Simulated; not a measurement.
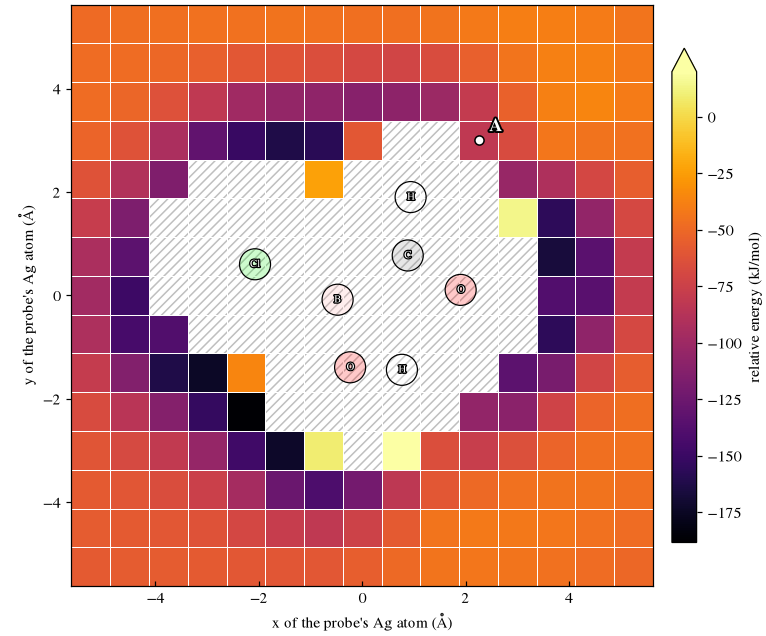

CH₂BClO₂ (SMILES O=CB(O)Cl) with the probe Ag+. 
- The probe is moved over the molecule's main plane.
- First axis: x of the probe's Ag atom. Second axis: y of the probe's Ag atom.
- Nothing is relaxed (molecule and probe rigid).
- Grid: 15 × 15 points. At 59 points there is no value (left out of the scan, as a rule where atoms come close).
- Points are written as (first, second).
- Energies are in kJ/mol, from molecule and probe far apart, each relaxed in its own basis (no counterpoise correction).
- Energies and slopes of some neighbouring points disagree (a jump in structure or state, or too coarse a mesh).
- All numbers below come from an electronic-structure code, RKS SPW92 (LDA)/def2-SVP.

Drawn: one coloured cell a grid point, labelled circles for the molecule's atoms, projected on the plane, one colour for all values above the top of the scale, hatched blanks where no value was computed, the point A.

Is A at rest? If not, where is it pushed?

Answer. A, at (2.25 Å, 3.00 Å), is not a stationary point. The computed force is 0.87 eV/Å in the plane, pointing up and right in the picture (components 0.52 and 0.69 eV/Å).

Run time: the run behind this (8 atoms in its input) took 9.6 min (wall time) on one thread of AMD EPYC 7B13 (Zen 3). The command was `dft run input.yaml --threads 1 --pin off --max-ram 2560MiB --backend cpu --events-out ev --progress --plain --runs-dir out`. The host was shared with other jobs. The program was a development build.
